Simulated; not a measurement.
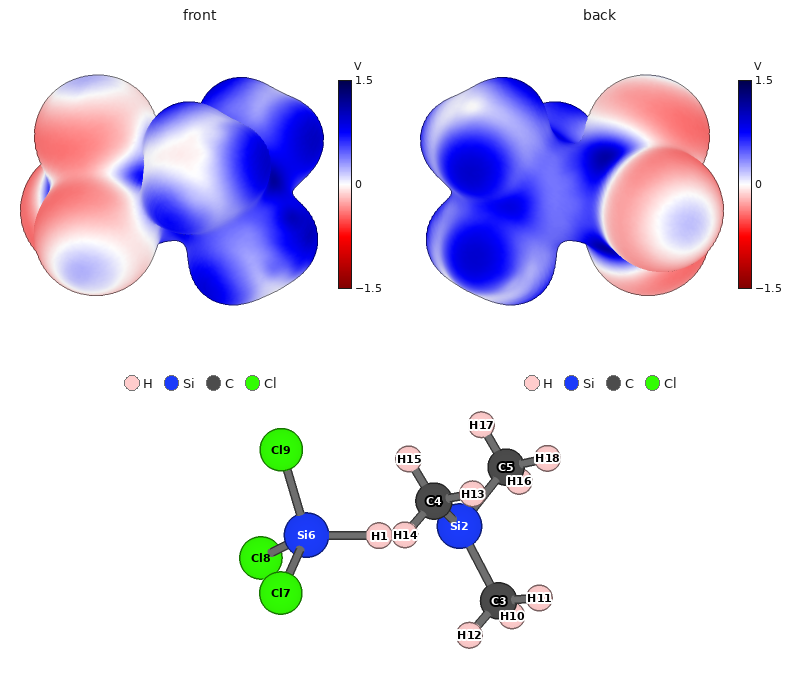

*Cl$_{3}$HSi···C$_{3}$H$_{9}$Si (doublet). The molecular electrostatic potential painted on the density surface at 0.002 e/bohr³, seen from the front and from behind; red is negative and blue positive. The bare structure is drawn below in the same view.*

A transition-state structure; geometry: PBE0-D4/def2-TZVP.

Method: UKS PBE0-D4/def2-TZVPP.

```json
{"atom": "H", "x (Å)": "1.0503", "y (Å)": "-0.1016", "z (Å)": "1.0304"}
{"atom": "Si", "x (Å)": "-0.1286", "y (Å)": "-0.1972", "z (Å)": "-0.5828"}
{"atom": "C", "x (Å)": "0.6873", "y (Å)": "0.7031", "z (Å)": "-2.0078"}
{"atom": "C", "x (Å)": "-1.6110", "y (Å)": "0.7380", "z (Å)": "0.0732"}
{"atom": "C", "x (Å)": "-0.5564", "y (Å)": "-1.9687", "z (Å)": "-1.0143"}
{"atom": "Si", "x (Å)": "1.3890", "y (Å)": "0.3888", "z (Å)": "2.5277"}
{"atom": "Cl", "x (Å)": "1.2260", "y (Å)": "2.4342", "z (Å)": "2.5095"}
{"atom": "Cl", "x (Å)": "3.1999", "y (Å)": "-0.1093", "z (Å)": "3.3537"}
{"atom": "Cl", "x (Å)": "-0.0991", "y (Å)": "-0.3529", "z (Å)": "3.7295"}
{"atom": "H", "x (Å)": "1.5720", "y (Å)": "0.1688", "z (Å)": "-2.3608"}
{"atom": "H", "x (Å)": "-0.0070", "y (Å)": "0.7980", "z (Å)": "-2.8500"}
{"atom": "H", "x (Å)": "0.9932", "y (Å)": "1.7089", "z (Å)": "-1.7114"}
{"atom": "H", "x (Å)": "-2.3921", "y (Å)": "0.8117", "z (Å)": "-0.6909"}
{"atom": "H", "x (Å)": "-1.3345", "y (Å)": "1.7520", "z (Å)": "0.3712"}
{"atom": "H", "x (Å)": "-2.0382", "y (Å)": "0.2362", "z (Å)": "0.9446"}
{"atom": "H", "x (Å)": "0.3240", "y (Å)": "-2.5184", "z (Å)": "-1.3536"}
{"atom": "H", "x (Å)": "-0.9728", "y (Å)": "-2.4928", "z (Å)": "-0.1512"}
{"atom": "H", "x (Å)": "-1.3019", "y (Å)": "-1.9987", "z (Å)": "-1.8167"}
```

Question: Describe the electrostatic potential map.

Answer: The most negative region (about −0.4 V) lies over Cl7, Cl8 and Cl9, the most positive (about +1.1 V) over Si2 and Si6. Cl8 shows a σ-hole: about +0.2 V at the tip opposite its bond, against about −0.3 V on its flanks. Cl9 shows a σ-hole: about +0.2 V at the tip opposite its bond, against about −0.2 V on its flanks.

Time and hardware: the PBE0-D4/def2-TZVPP run behind this (18 atoms in its input) needed 9.5 s on one NVIDIA H100 GPU, with 11 threads of AMD EPYC 7R13. Launch command: `dft run in.yaml --threads 11 --pin off --events-out ev --progress --plain --max-ram 174080MiB --backend cuda --devices 0, --max-vram 75GiB`. The host was shared, and the program was a development build.
